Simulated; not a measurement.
## Electronic structure of CHClF₂Si (SMILES F[Si](F)=CCl) in real space

Input

```
crystal:
  periodic: [false, false, false]
  atoms:
    - {symbol: C, position_ang: [-1.243947, -1.599062, -1.784011]}
    - {symbol: Cl, position_ang: [-0.911140, -2.004796, -3.431064]}
    - {symbol: F, position_ang: [-0.996241, 0.142479, 0.532239]}
    - {symbol: F, position_ang: [0.241529, 0.948685, -1.580790]}
    - {symbol: Si, position_ang: [-0.678087, -0.216777, -0.993420]}
    - {symbol: H, position_ang: [-1.869941, -2.303857, -1.230940]}
basis:
  gaussian:
    orbitals: def2-TZVPD
hamiltonian:
  xc: pbe0
output: {forces: true, orbitals: {seedname: orbitals}}
```

Run with:

```sh
dft run input.yaml --threads 1 --pin off --max-ram 2610MiB --events-out events.jsonl --progress --plain --runs-dir runs
```

Geometry: PBE0-D3(BJ)/def2-SVP.

Theory: isolated molecule in a Gaussian basis; Kohn-Sham density functional theory, functional PBE0.

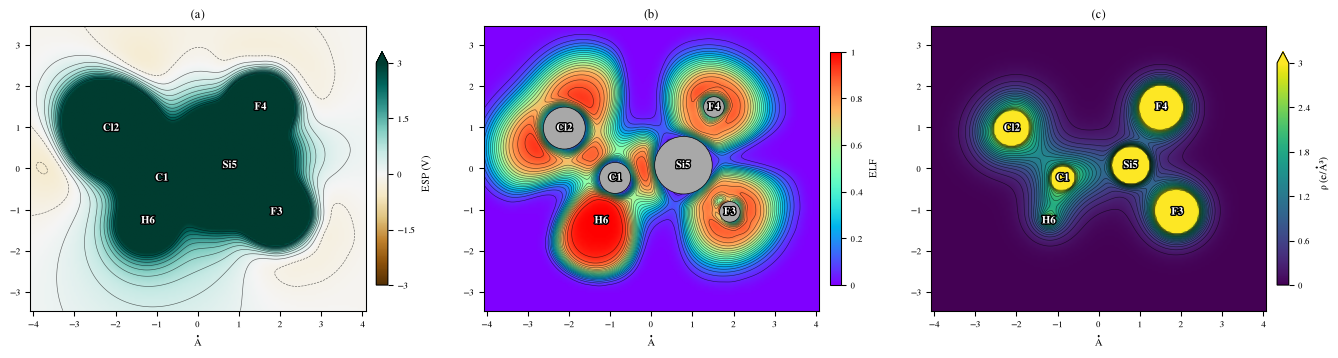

Figure 1. (a) electrostatic potential; (b) electron localisation function; (c) electron density on the molecular plane. Grey discs cover the atomic cores in the ELF map.

> Describe what can be read from this map.

- Atoms in the plane: C, Cl, F, Si and H.
- Si–F (1.60 Å): the density is about 1.2 e/Å³ at the midpoint; the ELF peaks at about 0.85 in the valence shell of F, 0.6 Å from its nucleus, and is about 0.55 at the midpoint.
- C–Si (1.69 Å): the density is about 1.2 e/Å³ at the midpoint; the ELF peaks at about 0.90 between the atoms: localised, covalent bonding.
- C–Cl (1.73 Å): ρ at the midpoint is about 1.4 e/Å³; the ELF peaks at about 0.85 between the atoms; a covalent bond.
- C–H (1.09 Å): ρ is about 2 e/Å³ halfway; the ELF climbs to about 1 towards the hydrogen, as it does in any bond to H (a covalent bond by its length).
- The ELF also peaks beside F3, Cl2 and F4, away from the bonds: lone-pair regions.
- In this plane, outside the dense part of the molecule, the potential is most negative (−0.4 V) near Cl2.

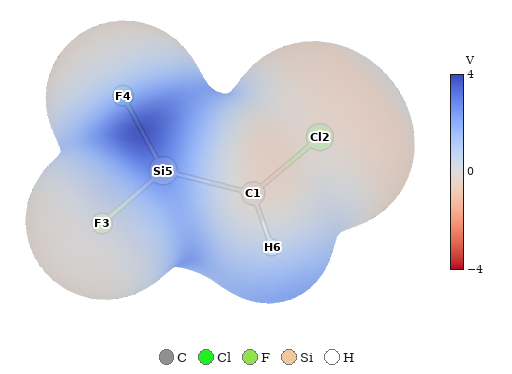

Figure 2. The electrostatic potential painted on the density surface at 0.004 e/bohr³, seen at a tilt; red is negative and blue positive.

> Where is the surface potential most negative and most positive?

The most negative region (about −0.5 V) lies over C1 and Cl2, the most positive (about +3.9 V) over Si5. Cl2 shows a σ-hole: about +1.0 V at the tip opposite its bond, against about −0.4 V on its flanks.

> What dipole moment does the calculation give?

Its dipole moment is 1.21 D.

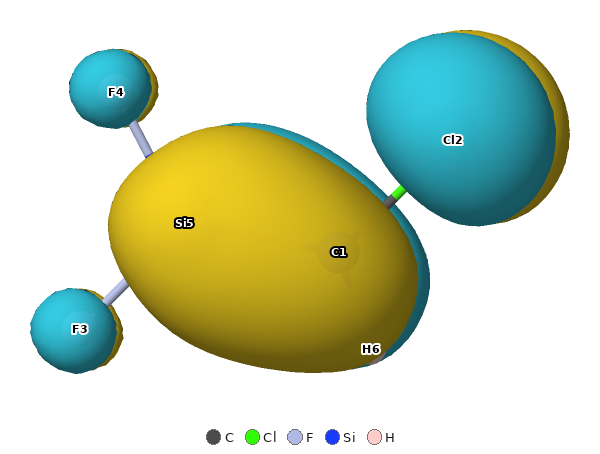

Figure 3. The HOMO at ±0.08 Å⁻³ᐟ² (yellow and cyan are the two phases), seen at a tilt.

> Describe this orbital and give its energy.

By Hirshfeld shares it lies mainly on C1 (about 35 %), Si5 (about 30 %) and Cl2 (about 25 %); it changes sign across the molecular plane (π type); π-bonding across C1–Si5; π-antibonding (a node) across C1–Cl2. Its energy is −6.60 eV.

The run behind this (6 atoms in its input) took 10 s on one thread of Arm Neoverse V2. The host was shared, so the time is rough. The program was a development build.
